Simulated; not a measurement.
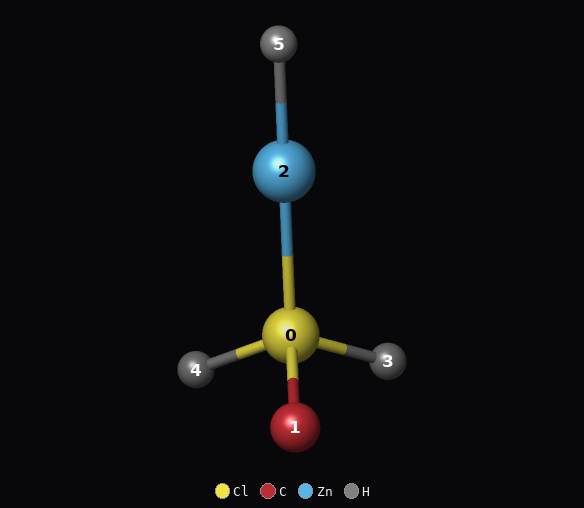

The structure as it stands in the input. Atoms are numbered from 0, in the order of the input.

Input file:

```yaml
crystal:
  periodic: [false, false, false]
  atoms:
    - {symbol: Cl, position_ang: [-0.230558, -0.327676, -0.564688]}
    - {symbol: C, position_ang: [0.952383, -1.677864, -0.377692]}
    - {symbol: Zn, position_ang: [0.119466, 0.882963, 0.930123]}
    - {symbol: H, position_ang: [-0.018434, 0.199885, -1.767012]}
    - {symbol: H, position_ang: [-1.440827, -0.879154, -0.559943]}
    - {symbol: H, position_ang: [0.437502, 1.797522, 2.122673]}
basis:
  gaussian: {orbitals: def2-SVP}
hamiltonian: {xc: pbe, dispersion: d4}
relax: {f_tol: 0.03, max_steps: 250}
```

Command:

```sh
dft run in.yaml --threads 2 --pin off --events-out ev --progress --plain --max-ram 4352MiB
```

Result (its end):

```
mean field -61993.82523290 eV, -2278.2310563850 hartree, gradient 1.7e-5 eV, S^2 0.000000; 1 other end points of the search recorded, 0 dependent functions left out
the calculation of the forces begins
reference -61993.82528119 eV, -2278.2310581597 hartree; 28, 28 occupied and 50, 50 virtual orbitals, 885 factors
Total energy: -61993.93565578 eV, -2278.2351143511 hartree
Atom 0 at    -0.917767    -0.090375    -1.163689 Å, force     0.000833    -0.008223    -0.006526 eV/Å
Atom 1 at    -0.513975     0.776757     0.086050 Å, force     0.005594     0.007033     0.013014 eV/Å
Atom 2 at     0.704660     0.796035     1.542001 Å, force    -0.000048     0.000641     0.000393 eV/Å
Atom 3 at     0.126234    -0.714059    -2.287179 Å, force     0.000116     0.001674     0.000458 eV/Å
Atom 4 at    -1.204946    -1.720633    -1.158337 Å, force    -0.000906     0.000833     0.001038 eV/Å
Atom 5 at     1.625326     0.947950     2.764615 Å, force    -0.005590    -0.001958    -0.008377 eV/Å
Dipole moment:     0.030434    -0.024344     0.014699 e Å
```

Cost: the run behind this (6 atoms in its input) took 33 s (wall time) on 2 threads of Arm Neoverse V2. The host was shared, and the program was a development build.
